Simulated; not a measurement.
# F on Zr(0001): change of the work function

How does F on the fcc site change the work function of Zr(0001) as the layer fills?

Method: plane-wave DFT, PBE, built-in PAW.

### Step 1. The structure

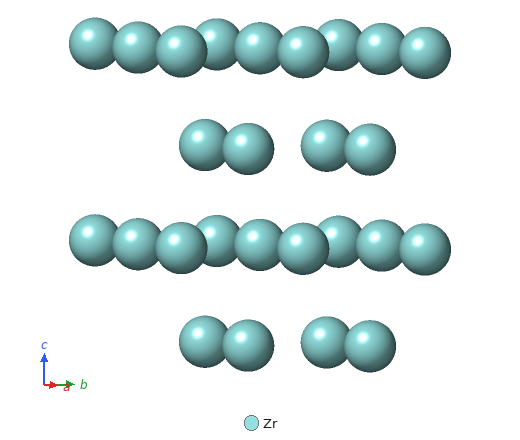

The starting structure, seen from the side, with the c axis up (zirconium light teal). 2×2×1 cells are drawn. Some periodic images of atoms are drawn too.

The cell holds 4 atoms: 4 Zr. Its edges and angles: a = 3.230 Å, b = 3.230 Å, c = 25.718 Å, α = 90.0°, β = 90.0°, γ = 60.0°. Vacuum lies along c.

### Step 2. The clean slab

The bare slab comes first, as the zero from which every change is counted. The two lowest layers are held at bulk places and the upper ones relax. The dipole correction removes the false field that a one-sided slab makes across the periodic vacuum, so each face gets a flat vacuum level of its own.

input.yaml reads:

```yaml
crystal:
  lattice:
    - [3.23, 0.0, 0.0]
    - [1.615, 2.7972620542, 0.0]
    - [0.0, 0.0, 25.718085]
  atoms:
    - { symbol: Zr, position: [0.6666666667, 0.6666666667, 0.3499482951] }
    - { symbol: Zr, position: [0.0, 0.0, 0.449982765] }
    - { symbol: Zr, position: [0.6666666667, 0.6666666667, 0.550017235] }
    - { symbol: Zr, position: [0.0, 0.0, 0.6500517049] }
kpoints:
  mp_grid: { grid: [12, 12, 1] }
hamiltonian:
  xc: pbe
scf:
  occupations: { method: fermi_dirac, width: 0.1 }
  convergence: { dr2_threshold: 1.0e-08 }
efield:
  axis: 3
  dipole_correction: true
  ramp_position: 0.97
  ramp_width: 0.06
relax:
  f_tol: 0.02
  max_steps: 60
  constraints: [{ sites: [0, 1] }]
output:
  write_potential: true
  write_density: true
  volumetric_format: npy
```

Started as:

```bash
dft run input.yaml --threads 4 --pin off --max-ram 16384MiB --backend cpu --events-out ev --progress --plain --runs-dir out
```

Numbers of over 12 decimals in the logs are rounded to 6 here.

What it wrote:

```text
Engine: dft, aarch64-unknown-linux-gnu
Pseudopotentials: kind: paw
Pseudopotential: Zr, paw, valence charge 12, recommended cutoff 420 eV (normal), Zr.paw
Functional definition: PBE
  parameter kappa = 0.804
  parameter beta = 0.066725
  exchange = pbe_x(kappa = kappa, mu = beta*pi^2/3)
  correlation = pbe_c(beta = beta)
Crystal: 4 atoms, lattice volume = 232.367 Å³
Basis set: ecut = 420 eV, 4609 PW (Γ), exchange–correlation on 48×48×360 points (8 copies of the dense FFT grid, shifted against one another)
Bands: 29, of which v1, the nominal top of the filled ones, is band 24 counted from 1 (23 counted from 0)
Symmetry: 6 space group operations
k-points: 19 of 144 (time reversal used)
Non-local potential: Zr, projectors of the file, l = 0: 3, l = 1: 2, l = 2: 2, l = 3: 2
PAW form: soft (Blöchl's): semilocal exchange-correlation on the pseudo side does not see the compensation charge
PAW one-centre angular grid: Zr, 590 points (default); XC on 64 Gauss nodes
Initial density: superposition of atomic densities (neutral atoms: chi_scale 0, normalization atom), corrected by the library's trained network
Initial wavefunctions: pseudopotential atomic-orbital guess
Functional: x = pbe(κ = 0.804, μ = 0.219515), c = pbe(β = 0.066725)
SCF iter   1: F=—  HF=-16733.557492 eV  |F-HF|=—  |Δ(HF+E_count)|=         —  Δρ=4.44e-3  dr2=5.33e-1  ethr=1.77e-3  p=-0.000 e·Å  D=-3.08e-14 V/Å  ΔV_dip=0.00 eV  dr2_dipole=1.07e-7  V_vac-E_F(+/−)=4.13/4.13 eV  ⟨swp⟩=5.6  Hψ=5350  notcnv=0
efield: sawtooth ramp at fractional position 0.9700 (set: `efield.ramp_position`, or a place that a band, a saddle search or an elastic batch's reference lends), width 0.0600; the density the first Hamiltonian is built on has a dipole p = -0.000 e·Å; the dipole correction subtracts the counter field D = -3.08e-14 V/Å, which shifts the + side's vacuum level by +0.00 eV against the − side's; the planar-averaged density in the ramp window peaks in size at 2.6e-5 e/Å³
automatic band count: the SCF goes on with 34 bands, as 29 were too few: the levels above may hold too much charge
preconditioner: auto → LDOS  [metal: Δε(μ)=0.039 eV  Ē_g=3.166 eV  σ=0.100 eV  W_gap=0.10  n_scr=16 (ndim 8)  ℏωp=9.7 eV  f_vac=0.521  D(μ)=7.16/eV (n_scr^D=48)  β→1.0]
SCF iter   2: F=—  HF=-16733.547518 eV  |F-HF|=—  |Δ(HF+E_count)|=   9.97e-3  Δρ=1.07e-3  dr2=7.25e-3  ethr=1.11e-3  p=0.000 e·Å  D=1.44e-5 V/Å  ΔV_dip=-0.00 eV  dr2_dipole=5.05e-9  V_vac-E_F(+/−)=4.15/4.15 eV  ⟨swp⟩=1.6  Hψ=814  notcnv=0
SCF iter   3: F=—  HF=-16733.548011 eV  |F-HF|=—  |Δ(HF+E_count)|=   4.93e-4  Δρ=4.15e-4  dr2=2.47e-3  ethr=1.51e-5  p=0.000 e·Å  D=3.77e-6 V/Å  ΔV_dip=-0.00 eV  dr2_dipole=2.22e-8  V_vac-E_F(+/−)=4.17/4.17 eV  ⟨swp⟩=2.7  Hψ=1033  notcnv=0
SCF iter   4: F=—  HF=-16733.548012 eV  |F-HF|=—  |Δ(HF+E_count)|=   1.52e-6  Δρ=1.52e-4  dr2=1.70e-4  ethr=5.15e-6  p=0.000 e·Å  D=2.33e-6 V/Å  ΔV_dip=-0.00 eV  dr2_dipole=5.95e-9  V_vac-E_F(+/−)=4.17/4.17 eV  ⟨swp⟩=1.5  Hψ=817  notcnv=0
SCF iter   5: F=—  HF=-16733.548028 eV  |F-HF|=—  |Δ(HF+E_count)|=   1.60e-5  Δρ=4.96e-5  dr2=8.65e-6  ethr=3.55e-7  p=0.000 e·Å  D=5.99e-7 V/Å  ΔV_dip=-0.00 eV  dr2_dipole=1.25e-10  V_vac-E_F(+/−)=4.18/4.18 eV  ⟨swp⟩=2.2  Hψ=881  notcnv=0
SCF iter   6: F=—  HF=-16733.547888 eV  |F-HF|=—  |Δ(HF+E_count)|=   1.41e-4  Δρ=1.68e-5  dr2=1.31e-6  ethr=1.80e-8  p=0.000 e·Å  D=4.17e-7 V/Å  ΔV_dip=-0.00 eV  dr2_dipole=6.41e-11  V_vac-E_F(+/−)=4.18/4.18 eV  ⟨swp⟩=2.1  Hψ=956  notcnv=0
SCF iter   7: F=—  HF=-16733.547888 eV  |F-HF|=—  |Δ(HF+E_count)|=   6.91e-7  Δρ=5.91e-6  dr2=1.27e-7  ethr=2.73e-9  p=0.000 e·Å  D=1.54e-7 V/Å  ΔV_dip=-0.00 eV  dr2_dipole=2.77e-11  V_vac-E_F(+/−)=4.18/4.18 eV  ⟨swp⟩=2.0  Hψ=906  notcnv=0
SCF iter   8: F=-16733.547888 eV  HF=-16733.547888 eV  |F-HF|=4.81e-8  |Δ(HF+E_count)|=   6.78e-8  Δρ=1.61e-6  dr2=6.81e-9  ethr=2.08e-11  p=0.000 e·Å  D=8.39e-8 V/Å  ΔV_dip=-0.00 eV  dr2_dipole=3.85e-12  V_vac-E_F(+/−)=4.18/4.18 eV  ⟨swp⟩=7.9  Hψ=4633  notcnv=0
SCF 1 converged in 8 iterations: F = -16733.547888 eV  dr2 = 6.81e-9
  greatest PAW one-centre occupation: 0.996 electrons in one spin orbital (limit 2), on the Zr atom at site 0 (counted from 0), in its partial waves of l = 0
relax step   1: F+E_penalty+E_count = -16733.54788850 eV  Δ(F+E_penalty+E_count) = +0.000e0 eV  max|allowed force component| = 6.086e-1 eV/Å  Δτ_max = 0.0000 Å  (8 SCF iters, accepted)
Bands: 34, of which v1, the nominal top of the filled ones, is band 24 counted from 1 (23 counted from 0)
Initial density: handed on by an earlier stage of this run
Initial wavefunctions: those handed on with the density
SCF iter   1: F=—  HF=-16733.682250 eV  |F-HF|=—  |Δ(HF+E_count)|=         —  Δρ=8.16e-3  dr2=2.95e0  ethr=3.10e-3  p=0.000 e·Å  D=2.63e-8 V/Å  ΔV_dip=-0.00 eV  dr2_dipole=4.96e-1  V_vac-E_F(+/−)=4.17/4.17 eV  ⟨swp⟩=3.9  Hψ=1617  notcnv=1
efield: sawtooth ramp at fractional position 0.9700 (set: `efield.ramp_position`, or a place that a band, a saddle search or an elastic batch's reference lends), width 0.0600; the density the first Hamiltonian is built on has a dipole p = 0.000 e·Å; the dipole correction subtracts the counter field D = 2.63e-8 V/Å, which shifts the + side's vacuum level by -0.00 eV against the − side's; the planar-averaged density in the ramp window peaks in size at 6.6e-7 e/Å³
preconditioner: auto → LDOS  [metal: Δε(μ)=0.013 eV  Ē_g=3.209 eV  σ=0.100 eV  W_gap=0.03  n_scr=16 (ndim 8)  ℏωp=9.7 eV  f_vac=0.523  D(μ)=6.61/eV (n_scr^D=36)  β→1.0]
SCF iter   2: F=—  HF=-16733.583618 eV  |F-HF|=—  |Δ(HF+E_count)|=   9.86e-2  Δρ=3.85e-3  dr2=1.51e-1  ethr=3.10e-3  p=0.006 e·Å  D=4.52e-3 V/Å  ΔV_dip=-0.12 eV  dr2_dipole=7.53e-3  V_vac-E_F(+/−)=4.08/4.19 eV  ⟨swp⟩=2.1  Hψ=1007  notcnv=0
SCF iter   3: F=—  HF=-16733.575182 eV  |F-HF|=—  |Δ(HF+E_count)|=   8.44e-3  Δρ=1.72e-3  dr2=3.30e-2  ethr=3.14e-4  p=0.002 e·Å  D=1.91e-3 V/Å  ΔV_dip=-0.05 eV  dr2_dipole=1.60e-3  V_vac-E_F(+/−)=4.14/4.19 eV  ⟨swp⟩=2.1  Hψ=1085  notcnv=0
SCF iter   4: F=—  HF=-16733.570450 eV  |F-HF|=—  |Δ(HF+E_count)|=   4.73e-3  Δρ=3.20e-4  dr2=1.62e-3  ethr=6.87e-5  p=0.003 e·Å  D=2.32e-3 V/Å  ΔV_dip=-0.06 eV  dr2_dipole=6.30e-4  V_vac-E_F(+/−)=4.12/4.18 eV  ⟨swp⟩=2.2  Hψ=884  notcnv=0
SCF iter   5: F=—  HF=-16733.570491 eV  |F-HF|=—  |Δ(HF+E_count)|=   4.15e-5  Δρ=8.70e-5  dr2=4.19e-5  ethr=3.38e-6  p=0.003 e·Å  D=2.22e-3 V/Å  ΔV_dip=-0.06 eV  dr2_dipole=8.73e-12  V_vac-E_F(+/−)=4.13/4.18 eV  ⟨swp⟩=1.8  Hψ=842  notcnv=0
[...]
SCF iter   2: F=—  HF=-16733.588226 eV  |F-HF|=—  |Δ(HF+E_count)|=   1.75e-2  Δρ=1.52e-3  dr2=1.85e-2  ethr=1.00e-3  p=0.000 e·Å  D=1.96e-4 V/Å  ΔV_dip=-0.01 eV  dr2_dipole=1.41e-3  V_vac-E_F(+/−)=4.18/4.18 eV  ⟨swp⟩=2.1  Hψ=746  notcnv=0
SCF iter   3: F=—  HF=-16733.587671 eV  |F-HF|=—  |Δ(HF+E_count)|=   5.55e-4  Δρ=9.07e-4  dr2=7.70e-3  ethr=3.86e-5  p=0.002 e·Å  D=1.21e-3 V/Å  ΔV_dip=-0.03 eV  dr2_dipole=1.55e-4  V_vac-E_F(+/−)=4.15/4.18 eV  ⟨swp⟩=2.0  Hψ=1095  notcnv=0
SCF iter   4: F=—  HF=-16733.586446 eV  |F-HF|=—  |Δ(HF+E_count)|=   1.23e-3  Δρ=2.74e-4  dr2=8.39e-4  ethr=1.60e-5  p=0.001 e·Å  D=8.17e-4 V/Å  ΔV_dip=-0.02 eV  dr2_dipole=2.72e-5  V_vac-E_F(+/−)=4.16/4.18 eV  ⟨swp⟩=2.4  Hψ=905  notcnv=0
SCF iter   5: F=—  HF=-16733.586352 eV  |F-HF|=—  |Δ(HF+E_count)|=   9.43e-5  Δρ=8.20e-5  dr2=6.18e-5  ethr=1.75e-6  p=0.001 e·Å  D=5.20e-4 V/Å  ΔV_dip=-0.01 eV  dr2_dipole=1.67e-7  V_vac-E_F(+/−)=4.17/4.18 eV  ⟨swp⟩=2.2  Hψ=858  notcnv=0
SCF iter   6: F=—  HF=-16733.586339 eV  |F-HF|=—  |Δ(HF+E_count)|=   1.30e-5  Δρ=1.74e-5  dr2=2.75e-6  ethr=1.29e-7  p=0.001 e·Å  D=4.48e-4 V/Å  ΔV_dip=-0.01 eV  dr2_dipole=4.52e-8  V_vac-E_F(+/−)=4.17/4.18 eV  ⟨swp⟩=2.4  Hψ=943  notcnv=0
SCF iter   7: F=—  HF=-16733.586204 eV  |F-HF|=—  |Δ(HF+E_count)|=   1.35e-4  Δρ=3.61e-6  dr2=7.09e-8  ethr=5.73e-9  p=0.001 e·Å  D=4.12e-4 V/Å  ΔV_dip=-0.01 eV  dr2_dipole=1.38e-8  V_vac-E_F(+/−)=4.17/4.18 eV  ⟨swp⟩=2.2  Hψ=939  notcnv=0
SCF iter   8: F=-16733.586204 eV  HF=-16733.586204 eV  |F-HF|=4.09e-9  |Δ(HF+E_count)|=   3.16e-8  Δρ=1.22e-6  dr2=9.28e-9  ethr=2.08e-11  p=0.001 e·Å  D=4.07e-4 V/Å  ΔV_dip=-0.01 eV  dr2_dipole=1.17e-9  V_vac-E_F(+/−)=4.17/4.18 eV  ⟨swp⟩=9.7  Hψ=4356  notcnv=0
SCF 3 converged in 8 iterations: F = -16733.586204 eV  dr2 = 9.28e-9
relax step   3: F+E_penalty+E_count = -16733.58620364 eV  Δ(F+E_penalty+E_count) = -1.585e-2 eV  max|allowed force component| = 5.321e-2 eV/Å  Δτ_max = 0.0631 Å  (8 SCF iters, accepted)
SCF iter   1: F=—  HF=-16733.587053 eV  |F-HF|=—  |Δ(HF+E_count)|=         —  Δρ=4.83e-4  dr2=5.16e-3  ethr=3.16e-4  p=0.001 e·Å  D=4.07e-4 V/Å  ΔV_dip=-0.01 eV  dr2_dipole=1.05e-5  V_vac-E_F(+/−)=4.17/4.18 eV  ⟨swp⟩=2.0  Hψ=1029  notcnv=0
efield: sawtooth ramp at fractional position 0.9700 (set: `efield.ramp_position`, or a place that a band, a saddle search or an elastic batch's reference lends), width 0.0600; the density the first Hamiltonian is built on has a dipole p = 0.001 e·Å; the dipole correction subtracts the counter field D = 4.07e-4 V/Å, which shifts the + side's vacuum level by -0.01 eV against the − side's; the planar-averaged density in the ramp window peaks in size at 5.7e-7 e/Å³
preconditioner: auto → LDOS  [metal: Δε(μ)=0.004 eV  Ē_g=3.183 eV  σ=0.100 eV  W_gap=0.01  n_scr=16 (ndim 8)  ℏωp=9.7 eV  f_vac=0.522  D(μ)=6.82/eV (n_scr^D=48)  β→1.0]
SCF iter   2: F=—  HF=-16733.586760 eV  |F-HF|=—  |Δ(HF+E_count)|=   2.92e-4  Δρ=2.72e-4  dr2=1.00e-3  ethr=1.08e-5  p=0.001 e·Å  D=9.51e-4 V/Å  ΔV_dip=-0.02 eV  dr2_dipole=2.26e-5  V_vac-E_F(+/−)=4.15/4.18 eV  ⟨swp⟩=2.1  Hψ=911  notcnv=0
SCF iter   3: F=—  HF=-16733.586702 eV  |F-HF|=—  |Δ(HF+E_count)|=   5.86e-5  Δρ=8.73e-5  dr2=6.36e-5  ethr=2.09e-6  p=0.001 e·Å  D=6.71e-4 V/Å  ΔV_dip=-0.02 eV  dr2_dipole=7.28e-7  V_vac-E_F(+/−)=4.16/4.18 eV  ⟨swp⟩=2.1  Hψ=839  notcnv=0
SCF iter   4: F=—  HF=-16733.586682 eV  |F-HF|=—  |Δ(HF+E_count)|=   1.96e-5  Δρ=2.43e-5  dr2=2.38e-6  ethr=1.32e-7  p=0.001 e·Å  D=6.62e-4 V/Å  ΔV_dip=-0.02 eV  dr2_dipole=5.94e-9  V_vac-E_F(+/−)=4.16/4.18 eV  ⟨swp⟩=2.1  Hψ=1056  notcnv=0
SCF iter   5: F=—  HF=-16733.586552 eV  |F-HF|=—  |Δ(HF+E_count)|=   1.30e-4  Δρ=6.36e-6  dr2=2.66e-7  ethr=4.97e-9  p=0.001 e·Å  D=6.28e-4 V/Å  ΔV_dip=-0.02 eV  dr2_dipole=1.02e-11  V_vac-E_F(+/−)=4.16/4.18 eV  ⟨swp⟩=2.1  Hψ=870  notcnv=0
SCF iter   6: F=—  HF=-16733.586552 eV  |F-HF|=—  |Δ(HF+E_count)|=   9.85e-8  Δρ=2.51e-6  dr2=6.71e-8  ethr=5.53e-10  p=0.001 e·Å  D=6.03e-4 V/Å  ΔV_dip=-0.02 eV  dr2_dipole=4.48e-9  V_vac-E_F(+/−)=4.16/4.18 eV  ⟨swp⟩=2.4  Hψ=942  notcnv=0
SCF iter   7: F=-16733.586552 eV  HF=-16733.586552 eV  |F-HF|=1.46e-9  |Δ(HF+E_count)|=   6.63e-9  Δρ=9.70e-7  dr2=6.97e-9  ethr=2.08e-11  p=0.001 e·Å  D=5.86e-4 V/Å  ΔV_dip=-0.02 eV  dr2_dipole=4.64e-10  V_vac-E_F(+/−)=4.16/4.18 eV  ⟨swp⟩=6.9  Hψ=4304  notcnv=0
SCF 4 converged in 7 iterations: F = -16733.586552 eV  dr2 = 6.97e-9
relax step   4: F+E_penalty+E_count = -16733.58655243 eV  Δ(F+E_penalty+E_count) = -3.488e-4 eV  max|allowed force component| = 8.148e-3 eV/Å  Δτ_max = 0.0117 Å  (7 SCF iters, accepted)
NSCF: frozen V_eff on 19 k-points
the band table was solved once a step of the walk had ended and its energy, with any forces and stress, was formed, with the checks that follow a solve (2926 applications of the Hamiltonian). They found nothing against the state; the energy, forces and stress were not computed again (output.eigenvalues in the input reference)
WARN: The input density's exchange-correlation potential varies sharply where the density is thin. Do not read a vacuum level from v_tot or v_xc, or from such a field of the output density. On a cell that repeats whose density bears no net charge and no dipole along the vacuum's axis use v_es (v_loc + v_h of the components); under efield.dipole_correction with no amplitude use v_es + v_field, which holds any external [...]
SCF converged after 7 iterations
Free energy (F): -16733.586552 eV
Harris-Foulkes:  -16733.586552 eV  (|F-HF|=1.46e-9)
Internal energy: -16733.365929 eV  (E = F + TS)
E sigma→0 (E₀):  -16733.476241 eV
Entropy (-TS):   -0.220623 eV (-55.156 meV/atom)
Fermi energy:    3.221640 eV
Dipole field:    D = 0.000559 V/Å  (p = 0.000718 e·Å, saw-weighted, corrected)
Work function:   Φ+ = 4.1653 eV   Φ− = 4.1797 eV
Levels:          The Fermi level and band energies are counted from a zero that moves with the ramp; work functions are not
--- Per-component energies (eV) ---
  E_band       = -903.791514
  E_kinetic    = 1326.002279
  E_local      = -39066.160198  (includes V_loc(G=0)·N_el)
  E_nonlocal   = 323.579393
  E_hartree    = 18796.930185
  E_xc         = -642.831300
  E_vxc        = -758.598660  (∫ρ·V_xc dr)
  E_paw        = -11816.668412  (= ΣΔE_a)
  E_vpaw       = -322.475559  (= ΣTr[D̂ρ^β])
  E_aug_tail   = 0.000098  (compensation charges beyond the density's cutoff)
  E_efield     = 0.000000  (sawtooth field / dipole correction)
  E_vefield    = -0.000443  (∫n·V_field dr)
  E_ewald      = 14345.782025
  E_smearing   = -0.220623  (= −TS)
  E_closure    = 0.000000  (closes the sum)
  Σ components = -16733.586552   (vs F -16733.586552, Δ=0.00e0)
--- Forces (eV/Å), atoms counted from 1 ---
  atom   1  Zr     0.00000000    -0.00000000     0.45026778
  atom   2  Zr    -0.00000000     0.00000000    -0.44766616
  atom   3  Zr     0.00000000    -0.00000000    -0.00814794
  atom   4  Zr     0.00000000     0.00000000     0.00554617
  max |Σ_I F_I| component: 1.43e-7 eV/Å
--- Band table (eV; the first three rows and the last of 19) ---
  k-point 0: bands = [... 20 lower, 2.9732, 3.2750, 3.7893, 3.8564, 3.9939, 3.9939, 4.0865, 4.0865, ... 6 higher]
  k-point 1: bands = [... 20 lower, 2.8778, 3.2564, 3.5627, 3.6203, 3.8534, 3.9788, 4.1411, 4.2093, ... 6 higher]
  k-point 2: bands = [... 20 lower, 2.5727, 2.9194, 3.0801, 3.3553, 3.5026, 3.6525, 4.0458, 4.2786, ... 6 higher]
  k-point 18: bands = [... 20 lower, 2.1808, 2.4031, 2.4729, 3.2680, 3.2803, 3.3333, 3.3858, 3.4952, ... 6 higher]
--- Relaxed structure (4 steps of the walk, 4 accepted, 0 SCFs on fresh bases) ---
  F+E_penalty+E_count = -16733.58655243 eV   max|allowed force component| = 8.148e-3 eV/Å
  atoms:
    - { symbol: Zr, position: [0.666667, 0.666667, 0.3499482951] }
    - { symbol: Zr, position: [0.0, 0.0, 0.449982765] }
    - { symbol: Zr, position: [0.666667, 0.666667, 0.553889] }
    - { symbol: Zr, position: [-1.312544850788687e-18, -4.428137159959304e-19, 0.648750] }
```

Wall time 13 s (4 threads of Arm Neoverse V1, shared host); peak memory 0.58 GiB.

The steps of the relaxation:

| step | energy less that of the first step (eV) | largest force component (eV/Å) |
| --- | --- | --- |
| 1 | 0.0000 | 0.6086 |
| 2 | -0.0225 | 0.4689 |
| 3 | -0.0383 | 0.0532 |
| 4 | -0.0387 | 0.0081 |

Forces are held to the 6 operations that the run works with; a distortion that breaks them can't arise in this run.

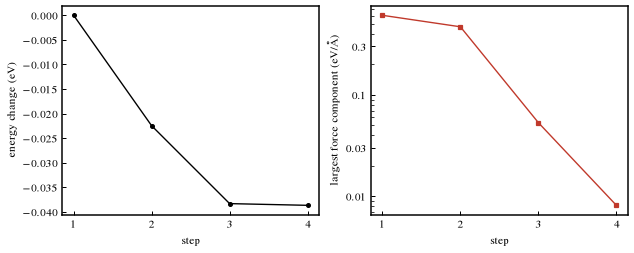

Energy and largest force along the relaxation.

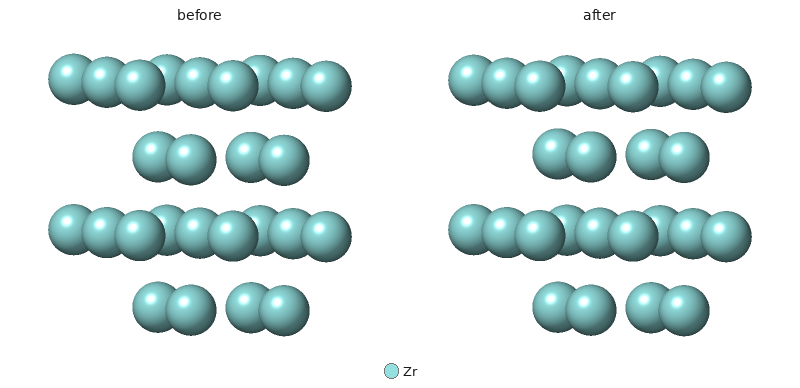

Before and after, at one scale.

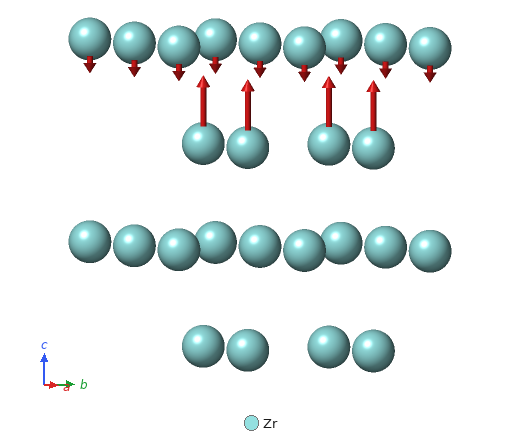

Displacements in the relaxation, exaggerated; the longest in the cell stands for 0.10 Å. 2×2×1 cells are drawn. Some periodic images of atoms are drawn too.

The atoms that moved most (Å):

| atom | dx | dy | dz | length |
| --- | --- | --- | --- | --- |
| Zr3 | 0.000 | 0.000 | 0.100 | 0.100 |
| Zr4 | 0.000 | 0.000 | -0.033 | 0.033 |

Final coordinates:

```cif
data_structure
_symmetry_space_group_name_H-M 'P 1'
_symmetry_Int_Tables_number 1
_cell_length_a 3.2300
_cell_length_b 3.2300
_cell_length_c 25.7181
_cell_angle_alpha 90.000
_cell_angle_beta 90.000
_cell_angle_gamma 60.000
_cell_volume 232.37
loop_
_atom_site_label
_atom_site_type_symbol
_atom_site_fract_x
_atom_site_fract_y
_atom_site_fract_z
_atom_site_occupancy
Zr1 Zr 0.66667 0.66667 0.34995 1
Zr2 Zr 0.00000 0.00000 0.44998 1
Zr3 Zr 0.66667 0.66667 0.55389 1
Zr4 Zr 0.00000 0.00000 0.64875 1
```

This step gave:

- energy at zero smearing: -16733.4762 eV
- work function, upper face: 4.165 eV
- dipole along the normal: 7.18e-4 e·Å

Running mean over 2.573 Å of the planar mean; the ramp of the sawtooth is left out. Table of electron's electrostatic potential energy less the Fermi level by z:

| z (Å) | electron's electrostatic potential energy less the Fermi level (eV) |
| --- | --- |
| 4 | 4.18 |
| 5 | 4.15 |
| 6 | 3.92 |
| 7 | 2.15 |
| 8 | -5.14 |
| 9 | -8.45 |
| 10 | -8.32 |
| 11 | -8.29 |
| 12 | -8.16 |
| 13 | -7.60 |
| 14 | -8.25 |
| 15 | -9.02 |
| 16 | -9.04 |
| 17 | -8.19 |
| 18 | -2.56 |
| 19 | 3.09 |
| 20 | 4.03 |
| 21 | 4.15 |
| 22 | 4.16 |

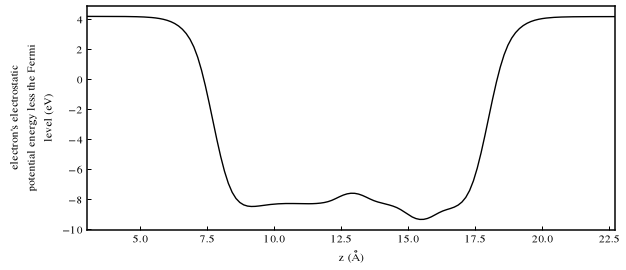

Electron's electrostatic potential energy less the Fermi level against z.

The relaxation took 4 steps and lowered the energy by 0.039 eV; the largest force on the free atoms ends at 0.0081 eV/Å.

The work function of the upper face is 4.17 eV.

(Part 1 of 4 ends here.)

[Logs are printed without paths, hosts, clocks, repeated set-up lines and the standing remarks that a program may print on its own settings, such as how far it seeks lower states.]

[Hosts, paths, dates, database ids (printed as entryN), source tags and the programs' standing remarks are cut or masked in the printed files.]

[Maps of the electrostatic potential energy from the program leave out the sawtooth potential of an applied field or a dipole correction, so their vacuum need not be flat; planar profiles and work functions include it.]
